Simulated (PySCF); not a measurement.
## Atomic calculation, with input and output: Sb⁻

System: Sb⁻, configuration 1s2 2s2 2p6 3s2 3p6 3d10 4s2 4p6 4d10 5s2 5p4, multiplicity 3.
Method: unrestricted TPSSh, dyall-av2z, non-relativistic, point nucleus (PySCF).

## Input file
```python
from pyscf import gto, scf, dft, mp, cc
import basis_set_exchange as bse
mol = gto.M(atom="Sb 0 0 0", charge=-1, spin=2, symmetry="D2h",
            basis=gto.basis.parse(bse.get_basis("dyall-av2z", elements=["Sb"], fmt="nwchem")))
mf = dft.UKS(mol, xc="TPSSH")
mf.irrep_nelec = {'Ag': (9, 9), 'B1g': (2, 2), 'B2g': (2, 2), 'B3g': (2, 2), 'B1u': (4, 3), 'B2u': (4, 4), 'B3u': (4, 3)}
mf.kernel()
```

The script is an equivalent of what the driver set up; the driver started from orbitals of its own, so the log can be shorter than this script's would be, and it computed the properties (radii, ⟨L²⟩, response) afterwards. It held the occupations shell by shell, which the script's counts by irreducible representation don't always enforce.

## Log (extracts)
```
damping factor = 0
level_shift factor = 0
DIIS = <class 'pyscf.scf.diis.CDIIS'>
diis_start_cycle = 1
diis_space = 10
diis_damp = 0
SCF conv_tol = 1e-09
SCF conv_tol_grad = None
number electrons alpha = 27  beta = 25
XC functionals = TPSSH
    V. N. Staroverov, G. E. Scuseria, J. Tao, and J. P. Perdew.,  J. Chem. Phys. 119, 12129 (2003)
cycle= 1 E= -6315.74291328427  delta_E= -0.0183  |g|= 0.0434  |ddm|= 0.253
cycle= 2 E= -6315.74297336532  delta_E= -6.01e-05  |g|= 0.0257  |ddm|= 0.0966
cycle= 3 E= -6315.74328442194  delta_E= -0.000311  |g|= 0.0189  |ddm|= 0.0698
cycle= 4 E= -6315.74336263324  delta_E= -7.82e-05  |g|= 0.000983  |ddm|= 0.0172
cycle= 5 E= -6315.74336410005  delta_E= -1.47e-06  |g|= 0.000324  |ddm|= 0.00394
cycle= 6 E= -6315.74336428522  delta_E= -1.85e-07  |g|= 8.46e-05  |ddm|= 0.00151
cycle= 7 E= -6315.74336429834  delta_E= -1.31e-08  |g|= 3.44e-06  |ddm|= 0.000406
cycle= 8 E= -6315.74336429835  delta_E= -1.82e-12  |g|= 2.81e-07  |ddm|= 1.32e-05
converged SCF energy = -6315.74336429835  <S^2> = 2.0058728  2S+1 = 3.0039127
```

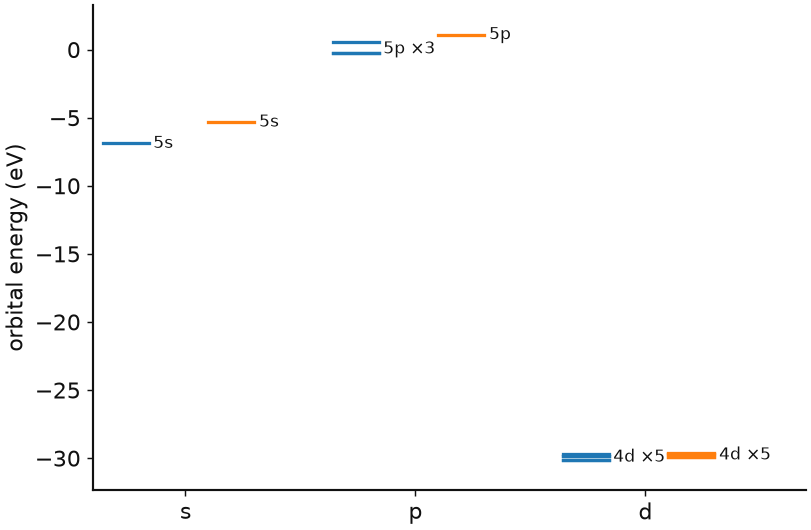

Fig. 1: Orbital energies of the mean field, from the top down to −30.1 eV, by angular momentum, α spin at the left of each column and β at the right; ×n counts the orbitals under one label. The highest filled orbital is 5p β at 1.11 eV, the lowest empty one p β at 1.97 eV. A filled level above zero isn't a property of the atom (see the remarks).

## Key numbers

- outcome: converged; a filled orbital lies above zero
- total energy: −6315.7434 hartree
- kinetic energy: 6313.3121 hartree
- ⟨S²⟩: 2.006
- ⟨L²⟩: 2.03
- SCF iterations: 8
- hardware: 1 CPU thread, shared host
- CPU time: 14 s (integrals apart)

## Remarks

The highest filled orbital (5p, 1.11 eV) lies above zero. That is common for anions, where the functional's self-interaction leaves the outer electrons unbound; only the finite basis holds them, so such levels depend on it. Relativity is left out, which matters for an atom this heavy.
